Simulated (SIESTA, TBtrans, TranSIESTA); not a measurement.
# Green-function transport: 3 layers of MgO(001) between Au(100) leads, part 4 of 5

Aim: the current through 3 layers of MgO(001) between Au(100) leads as the bias grows, with the potential solved under bias. The current runs along the third cell vector; the first and last atoms are layers of the leads.

SIESTA 5.4.2, TranSIESTA 5.4.2 and TBtrans 5.4.2; PBE, numerical atomic orbitals (DZP), PseudoDojo norm-conserving files converted to PSML; Green functions with half-infinite leads (the session's first sound run).

So far, transmission at the Fermi level: step 4 (transmission at zero bias, case first run) 0.00749. Also open channels of the lead: step 4 0.929.

## (6) Transmission and current under bias, bias -0.3 V

This step: PBE, numerical atomic orbitals (DZP), PseudoDojo norm-conserving files converted to PSML; open system by non-equilibrium Green functions (TBtrans 5.4.2).

The transmission is formed anew from the Hamiltonian under bias, and the current is its integral weighted by the difference of the leads' Fermi functions.

TBT.fdf

```
TS.Voltage -0.3 eV
%block TBT.k
  18 0 0 0.0
  0 18 0 0.0
  0 0 1 0.0
%endblock TBT.k
%block TBT.Contour.line
  from -1.02 eV to 1.02 eV
  delta 0.04 eV
  method mid-rule
%endblock TBT.Contour.line
TBT.T.Bulk true
TBT.DOS.Gf true
TBT.T.Eig 0
TBT.Elecs.Eta 0.0001 eV
%include DEV.fdf
```

Started as:

```sh
OMP_NUM_THREADS=1 mpirun -n 8 tbtrans TBT.fdf > main.tbt-0.3.out
```

Output:

```text
[set-up: chosen lines alone; mixer, timer, moment and ruler lines and repeats of a warning are left out throughout]
                           *  WELCOME TO TBtrans  *
reinit: Reading from file TBT.fdf
reinit: System Label: DEV
tbt: Number of transport k-points = 164
tbt: Electronic temperature (reference)             =  300.0000 K
tbt: Voltage                                        =   -0.3000 Volts
tbt:           >> Electrodes <<
tbt: >> Left
tbt:   Chemical shift                               =   -0.150000 eV
tbt:   Electronic temperature                       =  300.000000 K
tbt:   Electrode self-energy imaginary Eta          =  0.1000E-03 eV
tbt: >> Right
tbt:   Chemical shift                               =    0.150000 eV
tbt:   Electronic temperature                       =  300.000000 K
tbt:   Electrode self-energy imaginary Eta          =  0.1000E-03 eV
ts:              >> TBtrans contour <<
 Left principal cell is perfect!
 Right principal cell is perfect!
Region (11): [A]-device
  [ 5 -- 15 ]
  [ 1 -- 4 ]
  [ 5 -- 6 ]
  [ 16 -- 19 ]
  [ 14 -- 15 ]
Region (4): [TRI] device region
tbt: [memory] sum of electrode and sparse: 4.651 MB
tbt: Estimated file size of DEV.TBT.nc: 10.092 MB
[...]
Currents (ensure entire Fermi function window):
Left -> Right, V [V] / I [A]: -.300000     V / -.876384E-07 A
Left -> Right, V [V] / P [W]: -.300000     V / -.134066E-07 W
```

The job ended after 97 s (8 MPI ranks of Arm Neoverse N1, shared host; peak memory 0.39 GiB).

This step gave:

| Quantity | Value |
| --- | --- |
| transmission at the Fermi level | 0.007509 |
| current | -1.75e-7 A, both spins |

One spin; bias -0.3 V. Transmission against energy, zero at the mean Fermi level:

```csv
energy (eV),transmission
-1.000,0.00768
-0.880,0.00744
-0.760,0.00727
-0.640,0.00715
-0.520,0.00709
-0.400,0.00707
-0.280,0.00712
-0.160,0.00722
-0.040,0.00742
0.000,0.00751
0.040,0.00760
0.160,0.00796
0.280,0.00883
0.400,0.00902
0.520,0.00985
0.640,0.0109
0.760,0.0124
0.880,0.0145
1.000,0.0174
```

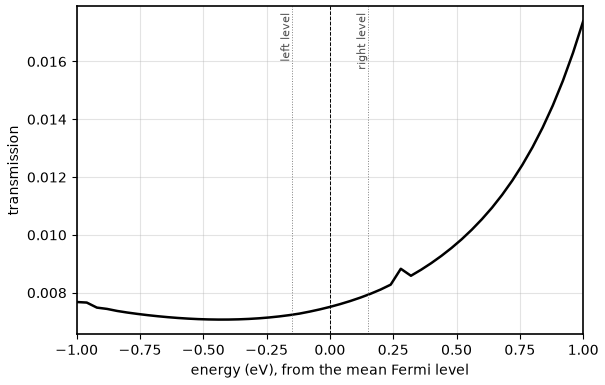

Transmission against energy.

The current is -0.175 μA for both spins, so I/V is 0.00754 G0. TBtrans prints one spin, half of that. By hand: Landauer's sum over the window from -0.15 to 0.15 eV: T at five even points is 0.00724, 0.00736, 0.00751, 0.00770, 0.00793, Simpson's rule gives a mean of 0.00753, and I ≈ 77.48 µS × 0.00753 × -0.3 V = -0.175 μA, with sharp Fermi edges.

## (7) Self-consistent junction under bias, bias -0.6 V

This step: PBE, numerical atomic orbitals (DZP), PseudoDojo norm-conserving files converted to PSML; open system by non-equilibrium Green functions (TranSIESTA 5.4.2).

The bias moves on to -0.6 V from the last converged density.

DEV.fdf

```
SystemLabel DEV
NumberOfAtoms 19
NumberOfSpecies 3
%block ChemicalSpeciesLabel
  1 79 Au
  2 8 O
  3 12 Mg
%endblock ChemicalSpeciesLabel
LatticeConstant 1.0 Ang
%block LatticeVectors
  2.948635 0.000000 0.000000
  0.000000 2.948635 0.000000
  0.000000 0.000000 34.460000
%endblock LatticeVectors
AtomicCoordinatesFormat Ang
%block AtomicCoordinatesAndAtomicSpecies
  0.000000 0.000000 1.042500 1
  1.474318 1.474318 3.127500 1
  0.000000 0.000000 5.212500 1
  1.474318 1.474318 7.297500 1
  0.000000 0.000000 9.382500 1
  1.474318 1.474318 11.467500 1
  1.474318 1.474318 14.067500 2
  0.000000 0.000000 14.067500 3
  0.000000 0.000000 16.187500 2
  1.474318 1.474318 16.187500 3
  1.474318 1.474318 18.307500 2
  0.000000 0.000000 18.307500 3
  1.474318 1.474318 20.907500 1
  0.000000 0.000000 22.992500 1
  1.474318 1.474318 25.077500 1
  0.000000 0.000000 27.162500 1
  1.474318 1.474318 29.247500 1
  0.000000 0.000000 31.332500 1
  1.474318 1.474318 33.417500 1
%endblock AtomicCoordinatesAndAtomicSpecies
XC.Functional GGA
XC.Authors PBE
PAO.BasisSize DZP
PAO.EnergyShift 0.01 Ry
PAO.SplitNorm 0.15
Mesh.Cutoff 300 Ry
ElectronicTemperature 300 K
Spin non-polarized
MaxSCFIterations 120
SCF.MustConverge true
SCF.DM.Tolerance 0.002
SCF.H.Tolerance 0.03 eV
TS.SCF.DM.Tolerance 0.0001
TS.SCF.H.Tolerance 3.675e-04 Ry
SCF.Mixer.Method Pulay
SCF.Mixer.Weight 0.05
SCF.Mixer.History 4
WriteMullikenPop 1
%block kgrid.MonkhorstPack
  10 0 0 0.0
  0 10 0 0.0
  0 0 2 0.0
%endblock kgrid.MonkhorstPack
%block TS.Elecs
  Left
  Right
%endblock TS.Elecs
%block TS.Elec.Left
  HS ELEC.TSHS
  DM-init bulk
  chemical-potential Left
  semi-inf-direction -A3
  electrode-position 1
  bulk true
  Eta 0.0001 eV
  Out-of-core false
  tbt.Out-of-core false
%endblock TS.Elec.Left
%block TS.Elec.Right
  HS ELEC.TSHS
  DM-init bulk
  chemical-potential Right
  semi-inf-direction +A3
  electrode-position end -1
  bulk true
  Eta 0.0001 eV
  Out-of-core false
  tbt.Out-of-core false
%endblock TS.Elec.Right
%block TS.ChemPots
  Left
  Right
%endblock TS.ChemPots
%block TS.ChemPot.Left
  mu V/2
  contour.eq
    begin
      C-Left
      T-Left
    end
%endblock TS.ChemPot.Left
%block TS.Contour.C-Left
  part circle
  from -130.0 eV + V/2 to -10 kT + V/2
  points 40
  method g-legendre
%endblock TS.Contour.C-Left
%block TS.Contour.T-Left
  part tail
  from prev to inf
  points 10
  method g-fermi
%endblock TS.Contour.T-Left
%block TS.ChemPot.Right
  mu -V/2
  contour.eq
    begin
      C-Right
      T-Right
    end
%endblock TS.ChemPot.Right
%block TS.Contour.C-Right
  part circle
  from -130.0 eV - V/2 to -10 kT - V/2
  points 40
  method g-legendre
%endblock TS.Contour.C-Right
%block TS.Contour.T-Right
  part tail
  from prev to inf
  points 10
  method g-fermi
%endblock TS.Contour.T-Right
TS.Elecs.Neglect.Principal true
TS.Contours.Eq.Pole 2.5 eV
%block TS.Contours.nEq
  neq
%endblock TS.Contours.nEq
%block TS.Contour.nEq.neq
  part line
  from -|V|/2 - 5 kT to |V|/2 + 5 kT
  delta 0.02 eV
  method mid-rule
%endblock TS.Contour.nEq.neq
Diag.ParallelOverK true
SaveElectrostaticPotential true
DM.UseSaveDM true
SolutionMethod transiesta
TS.Voltage -0.6 eV
TS.SCF.dQ.Converge false
TS.Contours.nEq.Eta 0.005 eV
```

Started as:

```sh
OMP_NUM_THREADS=1 mpirun -n 8 siesta DEV.fdf > main.scf-0.6.out
```

Output:

```text
[...]
initatomlists: Number of atoms, orbitals, and projectors:     19   313   388
siesta: k-grid: Number of k-points = 116
ts: Voltage                                         =   -0.6000 Volts
Attempting to read DM, EDM from TSDE file... Succeeded...
InitMesh: MESH = 32 x 32 x 360 = 368640
[...]
iscf     Eharris(eV)        E_KS(eV)     FreeEng(eV)     dDmax    Ef(eV) dHmax(eV)
[...]
ts-scf:   10   -68385.679277   -68385.677648   -68385.677648  0.000102 -2.223595  0.005321
ts-q:   142.424    75.428     0.577    75.428     0.572  0.186E-02
[...]
ts-scf:   12   -68385.681646   -68385.679242   -68385.679242  0.000129 -2.223595  0.002438
ts-q:   142.424    75.428     0.577    75.428     0.572  0.205E-02
ts-scf:   13   -68385.680494   -68385.679870   -68385.679870  0.000038 -2.223595  0.001575
[...]
SCF Convergence by DM+H criterion
max |DM_out - DM_in|         :     0.0000378196
max |H_out - H_in|      (eV) :     0.0015751726
     Q(TS) - Q(dev)          :     0.0020534362
SCF cycle converged after 13 iterations
Total charge                  [Q]  :    295.00205
Excess charge                [dQ]  :  2.05344E-03
siesta:         Total =  -58612.246748
siesta:         Fermi =      -2.223595
Job completed
```

Elapsed: 12 min, on 8 MPI ranks; peak memory 1.5 GiB.

Electrostatic, planar mean. Potential energy less that at 0 V, bias -0.6 V against z:

```csv
z (Å),"potential energy less that at 0 V, bias -0.6 V (eV)"
0.0,-0.300
2.5,-0.300
5.0,-0.300
7.5,-0.300
10.0,-0.295
12.5,-0.276
15.0,-0.120
17.5,0.125
20.0,0.283
22.5,0.296
25.0,0.299
27.5,0.300
30.0,0.301
32.5,0.301
```

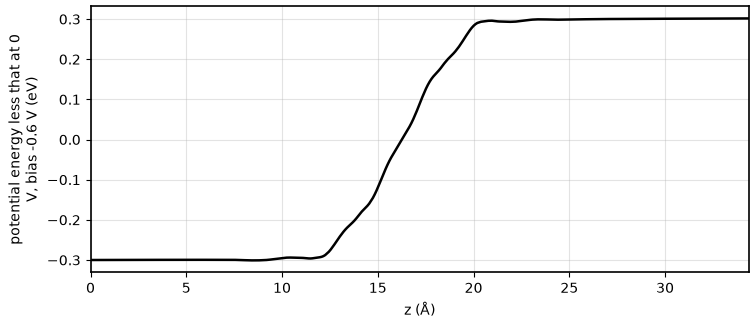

Potential energy less that at 0 V, bias -0.6 V, plotted against z.

The open region is not held to a fixed charge; it ends 0.0021 electron over neutrality, which is small. Between means over 1.5 Å inside either lead (below z = 11.5 and above 23.0 Å) the potential energy changes by 98.9 % of the bias.

## (8) Transmission and current under bias, bias -0.6 V

This step: PBE, numerical atomic orbitals (DZP), PseudoDojo norm-conserving files converted to PSML; open system by non-equilibrium Green functions (TBtrans 5.4.2).

TBT.fdf, as its differences from that of step 6:

```diff
@@ -1,2 +1,2 @@
-TS.Voltage -0.3 eV
+TS.Voltage -0.6 eV
 %block TBT.k
```

Started as:

```sh
OMP_NUM_THREADS=1 mpirun -n 8 tbtrans TBT.fdf > main.tbt-0.6.out
```

Output:

```text
[set-up: chosen lines alone; mixer, timer, moment and ruler lines and repeats of a warning are left out throughout]
                           *  WELCOME TO TBtrans  *
reinit: Reading from file TBT.fdf
reinit: System Label: DEV
tbt: Number of transport k-points = 164
tbt: Electronic temperature (reference)             =  300.0000 K
tbt: Voltage                                        =   -0.6000 Volts
tbt:           >> Electrodes <<
tbt: >> Left
tbt:   Chemical shift                               =   -0.300000 eV
[...]
tbt:   Electronic temperature                       =  300.000000 K
tbt:   Electrode self-energy imaginary Eta          =  0.1000E-03 eV
ts:              >> TBtrans contour <<
 Left principal cell is perfect!
 Right principal cell is perfect!
Region (11): [A]-device
  [ 5 -- 15 ]
  [ 1 -- 4 ]
  [ 5 -- 6 ]
  [ 16 -- 19 ]
  [ 14 -- 15 ]
Region (4): [TRI] device region
tbt: [memory] sum of electrode and sparse: 4.651 MB
tbt: Estimated file size of DEV.TBT.nc: 10.092 MB
[...]
Currents (ensure entire Fermi function window):
Left -> Right, V [V] / I [A]: -.600000     V / -.178766E-06 A
Left -> Right, V [V] / P [W]: -.600000     V / -.554316E-07 W
```

Wall time 1.8 min (8 MPI ranks); peak memory 0.33 GiB.

One spin; bias -0.6 V. The transmission by energy, zero at the mean Fermi level:

| energy (eV) | transmission |
| --- | --- |
| -1.000 | 0.00754 |
| -0.800 | 0.00743 |
| -0.600 | 0.00715 |
| -0.400 | 0.00712 |
| -0.200 | 0.00724 |
| 0.000 | 0.00758 |
| 0.200 | 0.00818 |
| 0.400 | 0.00919 |
| 0.600 | 0.0108 |
| 0.800 | 0.0136 |
| 0.920 | 0.0158 |
| 1.000 | 0.0160 |

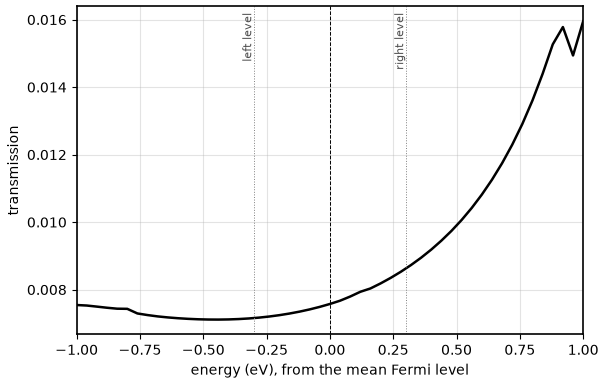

Transmission, plotted against energy.

The current is -0.358 μA for both spins, so I/V is 0.00769 G0. TBtrans prints one spin, half of that.

## (9) Self-consistent junction under bias, bias -0.9 V

This step: PBE, numerical atomic orbitals (DZP), PseudoDojo norm-conserving files converted to PSML; open system by non-equilibrium Green functions (TranSIESTA 5.4.2).

The bias moves on to -0.9 V from the last converged density.

DEV.fdf, as its differences from that of step 7:

```diff
@@ -144,3 +144,3 @@
 SolutionMethod transiesta
-TS.Voltage -0.6 eV
+TS.Voltage -0.9 eV
 TS.SCF.dQ.Converge false
```

Started as:

```sh
OMP_NUM_THREADS=1 mpirun -n 8 siesta DEV.fdf > main.scf-0.9.out
```

Output:

```text
[...]
initatomlists: Number of atoms, orbitals, and projectors:     19   313   388
siesta: k-grid: Number of k-points = 116
ts: Voltage                                         =   -0.9000 Volts
Attempting to read DM, EDM from TSDE file... Succeeded...
InitMesh: MESH = 32 x 32 x 360 = 368640
[...]
iscf     Eharris(eV)        E_KS(eV)     FreeEng(eV)     dDmax    Ef(eV) dHmax(eV)
[...]
ts-scf:    9   -68385.679916   -68385.680322   -68385.680322  0.000269 -2.223595  0.009830
ts-q:   142.424    75.428     0.577    75.428     0.572  0.199E-02
[...]
ts-scf:   11   -68385.682546   -68385.682044   -68385.682044  0.000146 -2.223595  0.004415
ts-q:   142.424    75.428     0.577    75.428     0.573  0.202E-02
ts-scf:   12   -68385.684753   -68385.683394   -68385.683394  0.000056 -2.223595  0.001872
[...]
SCF Convergence by DM+H criterion
max |DM_out - DM_in|         :     0.0000559504
max |H_out - H_in|      (eV) :     0.0018718472
     Q(TS) - Q(dev)          :     0.0020224336
SCF cycle converged after 12 iterations
Total charge                  [Q]  :    295.00202
Excess charge                [dQ]  :  2.02243E-03
siesta:         Total =  -58612.250271
siesta:         Fermi =      -2.223595
Job completed
```

Run time: 13 min. Hardware: 8 MPI ranks; peak memory 1.5 GiB.

Electrostatic, planar mean. The potential energy less that at 0 V, bias -0.9 V by z:

```csv
z (Å),"potential energy less that at 0 V, bias -0.9 V (eV)"
0.0,-0.450
2.5,-0.449
5.0,-0.449
7.5,-0.449
10.0,-0.442
12.5,-0.413
15.0,-0.176
17.5,0.189
20.0,0.424
22.5,0.443
25.0,0.447
27.5,0.449
30.0,0.451
32.5,0.452
```

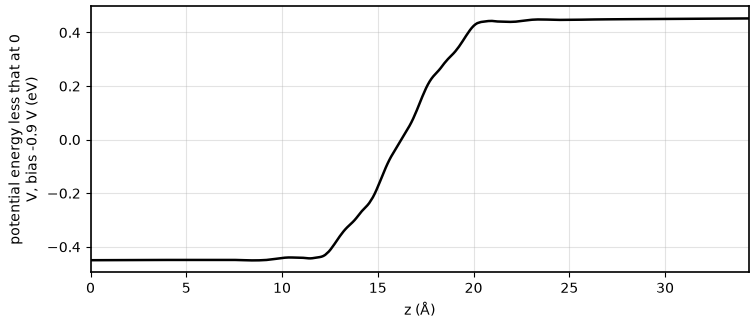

Potential energy less that at 0 V, bias -0.9 V, plotted against z.

The open region is not held to a fixed charge; it ends 0.0020 electron over neutrality, which is small. Between means over 1.5 Å inside either lead (below z = 11.5 and above 23.0 Å) the potential energy changes by 98.8 % of the bias.

## (10) The series together

The series side by side:

| bias (V) | excess charge of the open region (e) |
| --- | --- |
| -0.9 | 0.00202 |
| -0.6 | 0.00205 |
| -0.3 | 0.00206 |

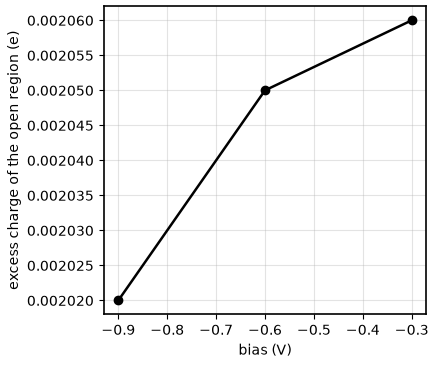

The series as plots.

The runs together. The potential energy less that at 0 V by z:

| z (Å) | -0.9 (eV) | -0.6 (eV) | -0.3 (eV) |
| --- | --- | --- | --- |
| 0 | -0.450 | -0.300 | -0.150 |
| 2 | -0.449 | -0.300 | -0.149 |
| 4 | -0.449 | -0.300 | -0.149 |
| 6 | -0.449 | -0.300 | -0.149 |
| 8 | -0.450 | -0.300 | -0.149 |
| 10 | -0.442 | -0.295 | -0.146 |
| 12 | -0.438 | -0.293 | -0.145 |
| 14 | -0.282 | -0.189 | -0.0931 |
| 16 | -0.0273 | -0.0209 | -0.00883 |
| 18 | 0.244 | 0.162 | 0.0823 |
| 20 | 0.424 | 0.283 | 0.141 |
| 22 | 0.440 | 0.293 | 0.146 |
| 24 | 0.448 | 0.299 | 0.148 |
| 26 | 0.448 | 0.300 | 0.148 |
| 28 | 0.450 | 0.300 | 0.149 |
| 30 | 0.451 | 0.301 | 0.149 |
| 32 | 0.452 | 0.301 | 0.150 |
| 34 | 0.452 | 0.302 | 0.151 |

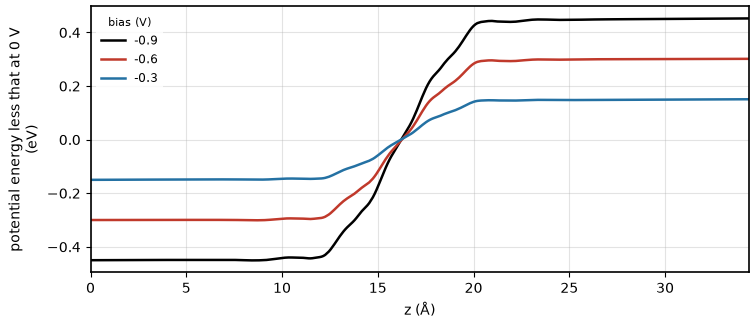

Potential energy less that at 0 V against z.

## (11) Transmission and current under bias, bias -0.9 V

This step: PBE, numerical atomic orbitals (DZP), PseudoDojo norm-conserving files converted to PSML; open system by non-equilibrium Green functions (TBtrans 5.4.2).

TBT.fdf, as its differences from that of step 8:

```diff
@@ -1,2 +1,2 @@
-TS.Voltage -0.6 eV
+TS.Voltage -0.9 eV
 %block TBT.k
```

Started as:

```sh
OMP_NUM_THREADS=1 mpirun -n 8 tbtrans TBT.fdf > main.tbt-0.9.out
```

Output:

```text
[set-up: chosen lines alone; mixer, timer, moment and ruler lines and repeats of a warning are left out throughout]
                           *  WELCOME TO TBtrans  *
reinit: Reading from file TBT.fdf
reinit: System Label: DEV
tbt: Number of transport k-points = 164
tbt: Electronic temperature (reference)             =  300.0000 K
tbt: Voltage                                        =   -0.9000 Volts
tbt:           >> Electrodes <<
tbt: >> Left
tbt:   Chemical shift                               =   -0.450000 eV
[...]
tbt:   Electronic temperature                       =  300.000000 K
tbt:   Electrode self-energy imaginary Eta          =  0.1000E-03 eV
ts:              >> TBtrans contour <<
 Left principal cell is perfect!
 Right principal cell is perfect!
Region (11): [A]-device
  [ 5 -- 15 ]
  [ 1 -- 4 ]
  [ 5 -- 6 ]
  [ 16 -- 19 ]
  [ 14 -- 15 ]
Region (4): [TRI] device region
tbt: [memory] sum of electrode and sparse: 4.651 MB
tbt: Estimated file size of DEV.TBT.nc: 10.092 MB
[...]
Currents (ensure entire Fermi function window):
Left -> Right, V [V] / I [A]: -.900000     V / -.277778E-06 A
Left -> Right, V [V] / P [W]: -.900000     V / -.131703E-06 W
```

It took 1.8 min on 8 MPI ranks; peak memory 0.33 GiB.

One spin; bias -0.9 V. Table of transmission by energy, zero at the mean Fermi level:

| energy (eV) | transmission |
| --- | --- |
| -1.000 | 0.00743 |
| -0.800 | 0.00734 |
| -0.600 | 0.00722 |
| -0.400 | 0.00719 |
| -0.200 | 0.00734 |
| 0.000 | 0.00770 |
| 0.200 | 0.00836 |
| 0.400 | 0.00945 |
| 0.600 | 0.0113 |
| 0.800 | 0.0128 |
| 1.000 | 0.0186 |

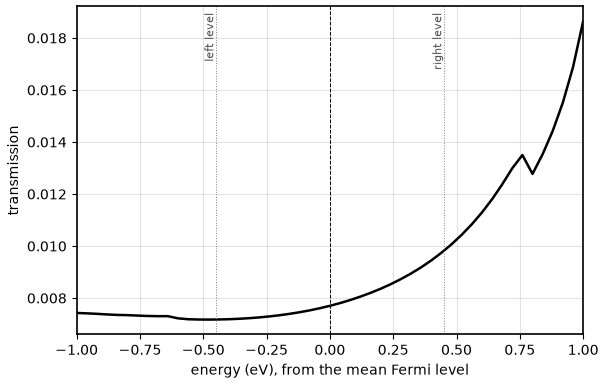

Transmission against energy.

The current is -0.556 μA for both spins, so I/V is 0.00797 G0. TBtrans prints one spin, half of that. By hand: Landauer's sum over the window from -0.45 to 0.45 eV: T at five even points is 0.00718, 0.00731, 0.00770, 0.00847, 0.00982, Simpson's rule gives a mean of 0.00796, and I ≈ 77.48 µS × 0.00796 × -0.9 V = -0.555 μA, with sharp Fermi edges.

## (12) The series together

The runs compared:

```
bias (V)  current (A, both spins)
    -0.9                 -5.56e-7
    -0.6                 -3.58e-7
    -0.3                 -1.75e-7
```

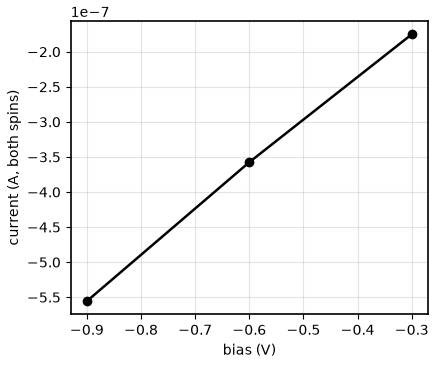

The series as plots.

The runs together. Transmission against energy, zero at the mean Fermi level:

```csv
energy (eV),-0.9,-0.6,-0.3
-1.000,0.00743,0.00754,0.00768
-0.800,0.00734,0.00743,0.00731
-0.600,0.00722,0.00715,0.00713
-0.400,0.00719,0.00712,0.00707
-0.200,0.00734,0.00724,0.00718
0.000,0.00770,0.00758,0.00751
0.200,0.00836,0.00818,0.00811
0.400,0.00945,0.00919,0.00902
0.600,0.0113,0.0108,0.0105
0.800,0.0128,0.0136,0.0130
1.000,0.0186,0.0160,0.0174
```

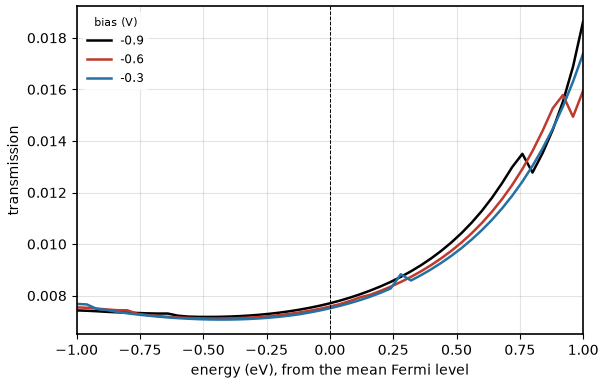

Transmission against energy.

## (13) Current against voltage, case first run

This step: PBE, numerical atomic orbitals (DZP), PseudoDojo norm-conserving files converted to PSML; open system by non-equilibrium Green functions (SIESTA post-processed).

The currents of all voltages are gathered, beside the estimate that a fixed zero-bias T(E) would give.

Current through one cell, both spins against bias:

```csv
bias (V),self-consistent (μA),from the zero-bias transmission (μA)
0.000,0,0
-0.300,-0.175,-0.175
-0.600,-0.358,-0.353
-0.900,-0.556,-0.539
```

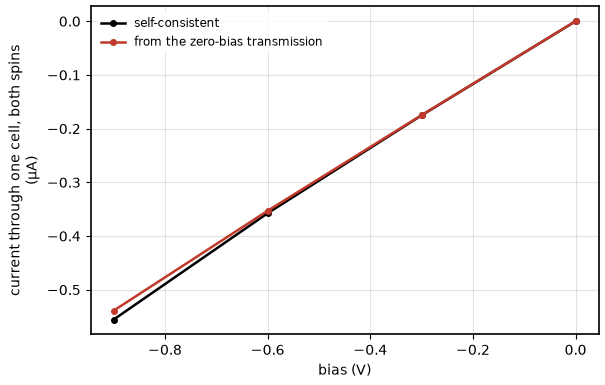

Current through one cell, both spins, plotted against bias.

(Part 4 of 5 ends here.)

[Logs are printed without paths, hosts, clocks, repeated set-up lines and the standing remarks that a program may print on its own settings, such as how far it seeks lower states.]

[Hosts, paths, dates, database ids (printed as entryN), source tags and the programs' standing remarks are cut or masked in the printed files.]

[The hand estimate by Mott's formula is printed only where it lies within 25 % of the full integral.]
